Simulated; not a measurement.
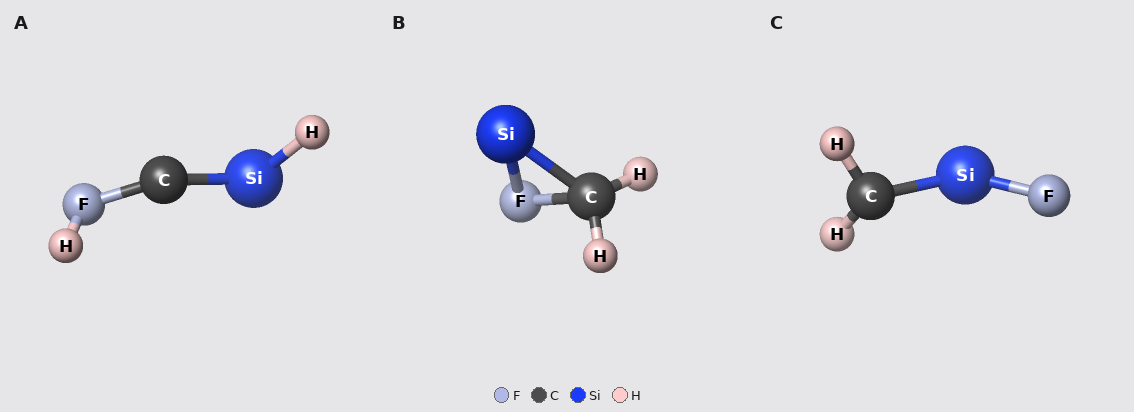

3 stationary structures of one formula. The species has charge +1 and is a spin singlet. Geometries: PBE-D4/def2-SVP. Electronic energies: PBE-D4/def2-SVP, without zero-point energy. No frequency run is at hand to confirm each as a minimum.

### Which structure is the most stable?

B is lowest (Cs); C lies 1.2 kcal/mol above it (Cs), A lies 109.6 kcal/mol above it (C1).

Cost: 3 timed runs behind this (inputs of 5 atoms) took 6 to 20 s of wall time each, on 2 threads of Intel Xeon 6975P-C. The hosts were shared, so the times are rough. The program was a development build.
